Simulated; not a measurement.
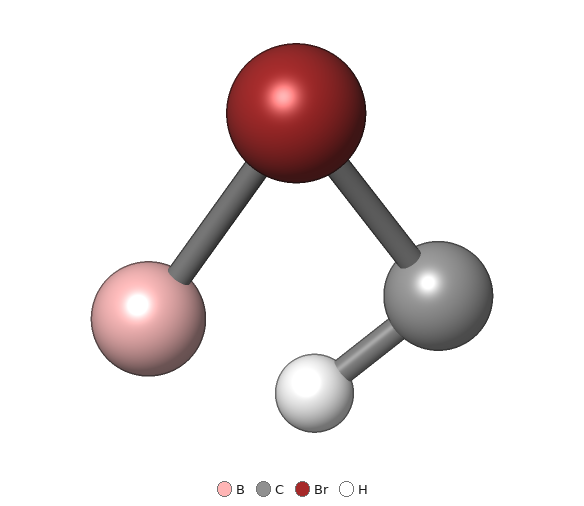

Charge 0, doublet. The geometry was computed by an optimisation with PBE-D4/def2-SVP. No frequency run is at hand to confirm it as a minimum. Properties computed with UKS PBE-D4/def2-SVP.

What does the calculation give?

The species is CHBBr.
- dipole moment: 1.69 D
- ⟨S²⟩ of the determinant: 0.755

Timing: the run behind this (4 atoms in its input) took 2 min (wall time) on 2 threads of Arm Neoverse V2. The host was shared, so the time is rough. The program was a development build.
